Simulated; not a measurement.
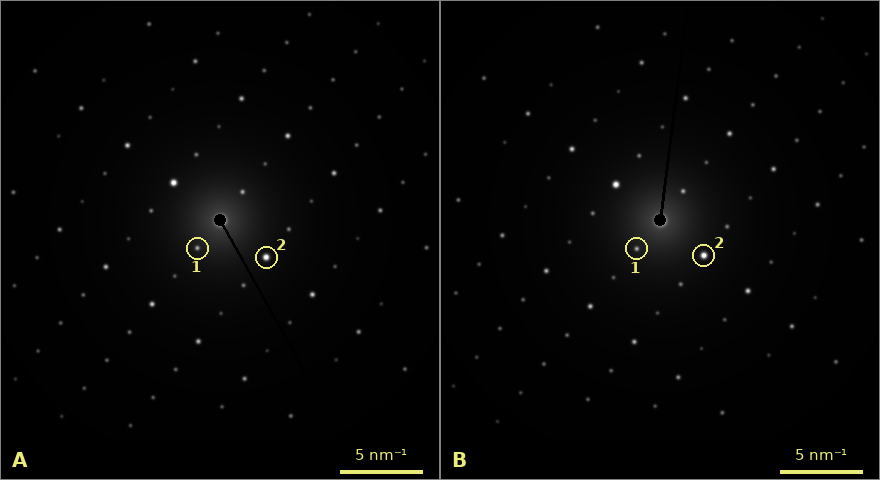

Kinematic electron diffraction patterns (300 kV, B = 0.5 Å², same scale) along [1-10] of the run's own cell, for the start and the end of one relaxation of Sn2As with the program, DFT PBE, scalar-relativistic, plane waves, PAW. k mesh 8×8×8. The start is a generated model structure, and the relaxation ends in the nearest stationary point of its symmetry, not necessarily the ground state. Spot 1 is -1 -1 0 and spot 2 is 0 0 -2 in both.

Start structure:

```yaml
crystal:
  lattice:
    - [4.41912, -3.12115, 0.00000]
    - [4.41912, 3.12115, 0.00000]
    - [0.00000, 0.00000, 5.78416]
  atoms:
    - { symbol: Sn, position: [0.08258, 0.28291, 0.75000] }
    - { symbol: Sn, position: [0.71709, 0.91742, 0.75000] }
    - { symbol: Sn, position: [0.91742, 0.71709, 0.25000] }
    - { symbol: Sn, position: [0.28291, 0.08258, 0.25000] }
    - { symbol: As, position: [0.50851, 0.49149, 0.75000] }
    - { symbol: As, position: [0.49149, 0.50851, 0.25000] }
```

Q: Which pattern belongs to the start structure, and which to the relaxed one?

A: B is the start: its cell gives d(1) = 4.419 Å, d(2) = 2.892 Å and an angle of 90.0°. A is the relaxed structure, with d(1) = 4.536 Å (+2.6 %), d(2) = 2.751 Å (-4.9 %) and 90.0°.

Q: What did the relaxation do to the structure and the energy?

A: The volume changed by -0.6 % to 26.44 Å³ an atom; with the mean shift removed, the atoms moved by up to 0.10 Å relative to the cell; the space group stayed Cmcm (No. 63); the free energy fell by 18 meV an atom. Relaxed cell: a = 5.538 Å, b = 5.538 Å, c = 5.503 Å, α = 90.00°, β = 90.00°, γ = 70.04°.

The PBE cell relaxation behind this (6 atoms in its input) took 9 min (wall time) on one thread of Arm Neoverse V1, with a peak memory of 0.83 GiB. Launch command: `dft run input.yaml --threads 1 --pin off --max-ram 2560MiB --backend cpu --events-out ev --progress --plain --runs-dir out`. The host was shared, and the program was a development build.
